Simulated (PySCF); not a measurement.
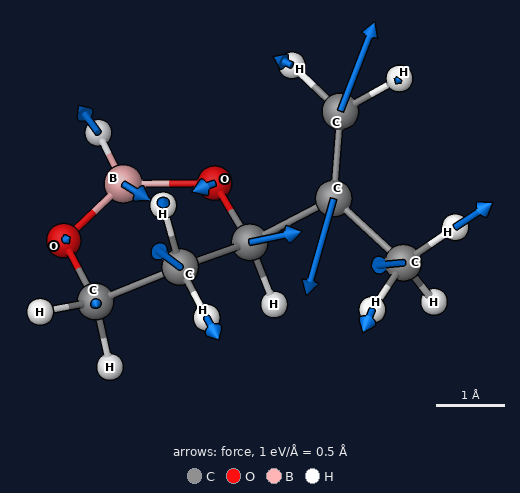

Starting geometry of C$_{6}$H$_{11}$BO$_{2}$ with the computed forces as blue arrows. The picture is a ball-and-stick view, seen at a tilt.

The start comes from GFN2-xTB. Its atoms were then displaced at random by about 0.01 Å.

Theory: PBE0-D3(BJ)/def2-SVP geometry optimisation, gas phase in PySCF 2.14.0, density-fitted response routines. 

### Is this structure relaxed? If not, where do the atoms go?

It isn't relaxed: the largest force vector, on a C atom, is 3.07 eV/Å. The final displacements have little in common with the starting forces (cosine between the two patterns 0.05). After 8 geometry steps the energy has fallen by 6.28 kcal/mol. An H atom moves most after the best rigid fit: 0.50 Å. By element the largest moves are H 0.50 Å, C 0.31 Å, O 0.23 Å, B 0.20 Å. Among the contacts that change: B–H 1.156 → 1.205 Å, C–C 1.552 → 1.510 Å, C–C 1.293 → 1.335 Å, C–H 1.057 → 1.098 Å. Bond angles that change, for instance: H–C–H 114.6° → 118.3°, C–C–C 109.3° → 112.9°, H–C–H 111.0° → 107.4°. Among other motions, torsion angles change about C–C by about 20°. The run took 4.2 min on 1 thread of Arm Neoverse N1 (shared host).
